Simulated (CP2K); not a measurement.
# SnH2ClO2 (SMILES [OH][Sn]([OH])[Cl]) at PM6

What is the vertical doublet–quartet gap of SnH2ClO2 at PM6? 

The results are computed with CP2K 2026.2.

4 further runs of the same task are left out: 2 that didn't finish, 2 set aside as unsound or not needed. Runs told in other sessions of the task aren't counted.

## Step 1: The structure to begin with

The species is SnH2ClO2 (6 atoms), meant as a doublet with charge 0. SMILES: `[OH][Sn]([OH])[Cl]`. The coordinates come from a PBE0-D4/def2-TZVP relaxation. This is one conformer, not always the lowest.

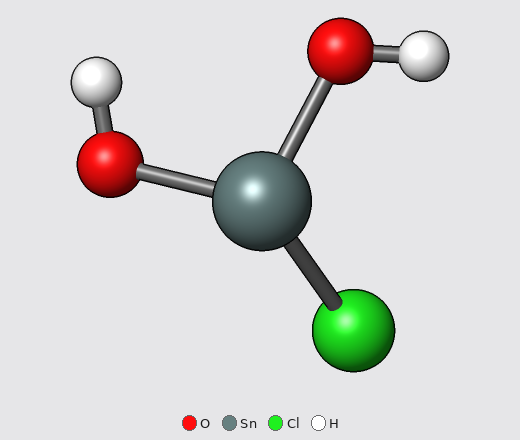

The structure, seen from a chosen angle (oxygen red, tin teal, chlorine green, hydrogen white).

## Step 2: A single-point energy at PM6

mol.inp reads:

```
&GLOBAL
 PROJECT mol
 RUN_TYPE ENERGY
 PRINT_LEVEL MEDIUM
&END GLOBAL

&FORCE_EVAL
 METHOD QUICKSTEP
 &DFT
  CHARGE 0
  MULTIPLICITY 2
  UNRESTRICTED_KOHN_SHAM T
  # Quickstep
  &QS
   METHOD PM6
   EPS_DEFAULT 1.0E-10
   &SE
    &COULOMB
     CUTOFF [angstrom] 50
     RC_RANGE [angstrom] 0
    &END COULOMB
    &EXCHANGE
     CUTOFF [angstrom] 50
     RC_RANGE [angstrom] 0
    &END EXCHANGE
   &END SE
  &END QS
  # isolated system
  &POISSON
   PERIODIC NONE
   POISSON_SOLVER ANALYTIC
  &END POISSON
  &SCF
   SCF_GUESS ATOMIC
   EPS_SCF 1.0E-07
   MAX_SCF 100
   ADDED_MOS 2
   &DIAGONALIZATION
    ALGORITHM STANDARD
   &END DIAGONALIZATION
   &MIXING
    METHOD DIRECT_P_MIXING
    ALPHA 0.4
   &END MIXING
  &END SCF
  # extra output
  &PRINT
   &MOMENTS
    PERIODIC F
    REFERENCE COM
    MAX_MOMENT 1
   &END MOMENTS
   &MO ON
    ENERGIES T
    OCCUPATION_NUMBERS T
    NDIGITS 6
    &EACH
     QS_SCF 0
    &END EACH
    ADD_LAST NUMERIC
   &END MO
   &HIRSHFELD OFF
   &END HIRSHFELD
  &END PRINT
 &END DFT
 &SUBSYS
  &CELL
   ABC [angstrom] 18.7 19.5 18.7
   PERIODIC NONE
  &END CELL
  &COORD
   O     -0.447400     1.400500    -0.158300
   Sn     0.371800    -0.318200    -0.659700
   O      1.256500    -0.847900     1.007700
   Cl    -1.328200    -1.877100    -1.106600
   H     -1.182700     1.666400    -0.718500
   H      1.372100    -0.087800     1.589200
  &END COORD
  &TOPOLOGY
   &CENTER_COORDINATES
   &END CENTER_COORDINATES
  &END TOPOLOGY
 &END SUBSYS
&END FORCE_EVAL
```

Launch:

```sh
OMP_NUM_THREADS=1 cp2k.psmp -i mol.inp -o mol.out
```

Output:

```text
CP2K| version string:                                       CP2K version 2026.2
[...]
 GLOBAL| Method name                                                        CP2K
[...]
 GLOBAL| Run type                                                         ENERGY
[...]
                             - Atoms:                                          6
[...]
                             - Spherical basis functions:                     23
[...]
 Number of electrons:                                                         13
[...]
     1 P_Mix/Diag. 0.40E+00    0.0     0.48069278       -30.7284354052 -3.07E+01
[...]
    25 DIIS/Diag.  0.64E-07    0.0     0.00000008       -34.5216633852 -1.14E-13
  *** SCF run converged in    25 steps ***
  Core-core repulsion energy [eV]:                           1189.52608641170923
  Core Hamiltonian energy [eV]:                             -1588.79646139661213
  Two-electron integral energy [eV]:                        -1080.22371751213427
  Electronic energy [eV]:                                   -2128.90832015267915
  Total energy [eV]:                                         -939.38223374097015
  Atomic reference energy [eV]:                               935.06931257999872
  Heat of formation [kcal/mol]:                               -99.45833260785493
[...]
 SE_DIPOLE| Moment [Debye]         -1.88037938      -2.53320479       2.49194280
 SE_DIPOLE| Derivative [a.u.]       0.00000000       0.00000000       0.00000000
 ENERGY| Total FORCE_EVAL ( QS ) energy [hartree]            -34.521663385180460
[...]
```

It took 0.3 s on 1 thread of Arm Neoverse V1, shared host; peak memory 0.12 GiB.

## Step 3: The quartet at the same level

molecule.inp reads:

```
&global
 project_name molecule
 run_type ENERGY
 print_level MEDIUM
&end global

&force_eval
 method QUICKSTEP
 &dft
  multiplicity 4
  lsd T
  &qs
   method PM6
   eps_default 1.0E-10
   &se
    &coulomb
     cutoff [angstrom] 50
     rc_range [angstrom] 0
    &end coulomb
    &exchange
     cutoff [angstrom] 50
     rc_range [angstrom] 0
    &end exchange
   &end se
  &end qs
  &poisson
   periodic NONE
   poisson_solver ANALYTIC
  &end poisson
  &scf
   scf_guess ATOMIC
   eps_scf 1.0E-07
   max_scf 100
   added_mos 2
   &diagonalization
    algorithm STANDARD
   &end diagonalization
   &mixing
    method DIRECT_P_MIXING
    alpha 0.4
   &end mixing
  &end scf
  &print
   &moments
    periodic F
    reference COM
    max_moment 1
   &end moments
   &mo ON
    energies T
    occupation_numbers T
    ndigits 6
    &each
     qs_scf 0
    &end each
    add_last NUMERIC
   &end mo
   &hirshfeld OFF
   &end hirshfeld
  &end print
 &end dft
 &subsys
  &cell
   abc 18.7 19.5 18.7
   periodic NONE
  &end cell
  &coord
   O     -0.447400     1.400500    -0.158300
   Sn     0.371800    -0.318200    -0.659700
   O      1.256500    -0.847900     1.007700
   Cl    -1.328200    -1.877100    -1.106600
   H     -1.182700     1.666400    -0.718500
   H      1.372100    -0.087800     1.589200
  &end coord
  &topology
   &center_coordinates
   &end center_coordinates
  &end topology
 &end subsys
&end force_eval
```

Launch:

```sh
OMP_NUM_THREADS=1 cp2k.psmp molecule.inp > molecule.out
```

Output:

```text
CP2K| version string:                                       CP2K version 2026.2
[...]
 GLOBAL| Method name                                                        CP2K
[...]
 GLOBAL| Run type                                                         ENERGY
[...]
                             - Atoms:                                          6
[...]
                             - Spherical basis functions:                     23
[...]
 Number of electrons:                                                         14
[...]
     1 P_Mix/Diag. 0.40E+00    0.0     0.53963968       -30.7284354052 -3.07E+01
[...]
    49 DIIS/Diag.  0.35E-06    0.0     0.00000007       -34.3216150550 -6.18E-13
  *** SCF run converged in    49 steps ***
  Core-core repulsion energy [eV]:                           1189.52608641170923
  Core Hamiltonian energy [eV]:                             -1556.78808026644879
  Two-electron integral energy [eV]:                        -1133.35329597034752
  Electronic energy [eV]:                                   -2123.46472825162255
  Total energy [eV]:                                         -933.93864183991320
  Atomic reference energy [eV]:                               935.06931257999872
  Heat of formation [kcal/mol]:                                26.07388874969983
[...]
 SE_DIPOLE| Moment [Debye]          3.05931648       2.01103034       3.69322338
 SE_DIPOLE| Derivative [a.u.]       0.00000000       0.00000000       0.00000000
 ENERGY| Total FORCE_EVAL ( QS ) energy [hartree]            -34.321615055049492
[...]
```

Run time: 0.36 s. Hardware: 1 thread of Arm Neoverse V1, shared host; peak memory 0.12 GiB.

## Step 4: Outcome

Level: PM6.

| quantity | value |
| --- | --- |
| doublet: total energy | -34.52166 Eh |
| doublet: dipole moment | 4.02 D |
| doublet: HOMO energy (highest over α and β) | -9.04 eV |
| doublet: LUMO energy (lowest over α and β) | -2.72 eV |
| doublet: heat of formation | -99.5 kcal/mol |
| quartet: total energy | -34.32162 Eh |
| quartet: dipole moment | 5.20 D |
| quartet: HOMO energy (highest over α and β) | -5.54 eV |
| quartet: LUMO energy (lowest over α and β) | -5.13 eV |
| quartet: heat of formation | 26.1 kcal/mol |
| vertical energy of the quartet above the doublet | 5.444 eV |

In words: At this shape the quartet lies 5.44 eV (525 kJ/mol) above the doublet.
